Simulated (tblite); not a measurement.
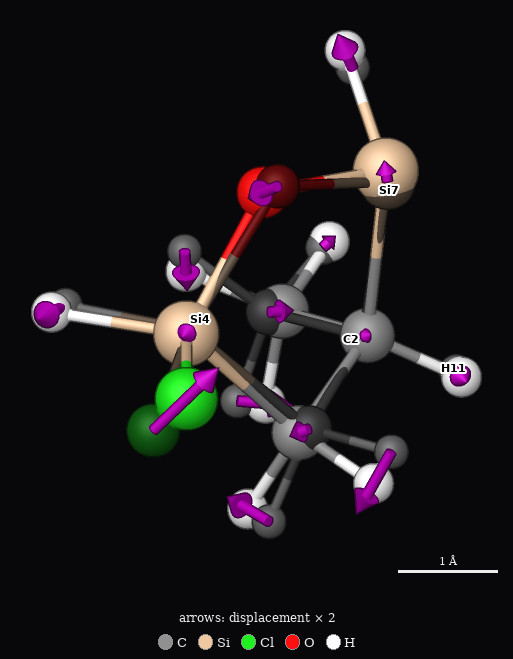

This is a relaxation of C3H8ClOSi2 (multiplicity 2). The starting structure is drawn faded, the final one solid; purple arrows show the displacements, 2 times their true length. The two geometries are superimposed by the best rigid fit.

Style: ball-and-stick. Shown from a free direction.

Theory: GFN2-xTB geometry optimisation, gas phase in tblite 0.8.0. 

What did the optimiser do to the structure, and how much energy did it gain?

Answer. The largest move after the best rigid fit is that of the Cl atom, 0.51 Å. By element the largest moves are Cl 0.51 Å, H 0.40 Å, O 0.27 Å, C 0.15 Å, Si 0.12 Å. Among the contacts that change: O–Si 1.719 → 1.626 Å, Cl–Si 2.085 → 2.005 Å, C–Si 1.859 → 1.934 Å, O–Si 1.722 → 1.662 Å. Bond angles that change, for instance: Si–O–Si 104.7° → 120.1°, C–Si–O 106.9° → 97.8°, C–Si–H 109.4° → 116.8°. The energy falls by 0.682 eV in 73 geometry steps. The run took 0.62 s on 1 thread of Arm Neoverse V1, on a shared host.
